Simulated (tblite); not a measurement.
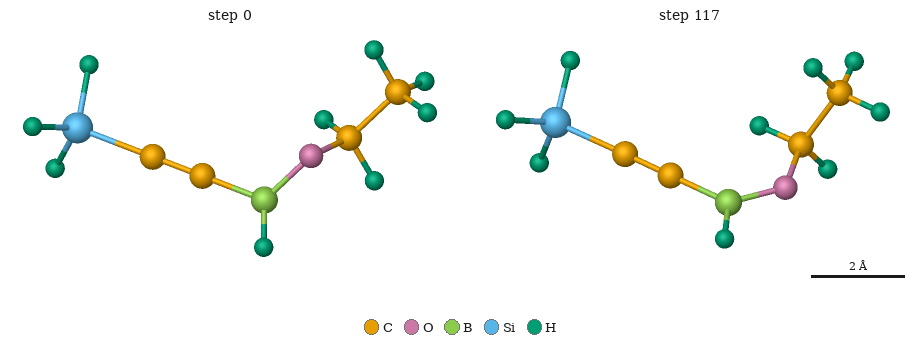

The structure of C$_{4}$H$_{9}$BOSi before (left) and after (right) a relaxation, at one scale.

A ball-and-stick model, seen at a tilt.

These are results of GFN2-xTB geometry optimisation, gas phase (tblite 0.8.0), not measurements. 

**What changed between the two?**

Over 117 geometry steps the energy falls by 110.8 kJ/mol. The O atom moves most after the best rigid fit: 0.82 Å. Largest moves by element: O 0.82 Å, H 0.80 Å, B 0.45 Å, Si 0.42 Å, C 0.40 Å. Near-neighbour distances that change, for instance: B–O 1.447 → 1.328 Å, C–H 1.131 → 1.087 Å, C–O 1.381 → 1.409 Å, C–C 1.501 → 1.525 Å. Bond angles that change, for instance: C–O–B 114.0° → 125.4°, O–B–C 118.7° → 123.8°, C–C–O 115.0° → 109.9°. Among other motions, groups turn about C–O by about 60°. Cost: 1.2 s on 1 thread of Arm Neoverse N1 (shared host).
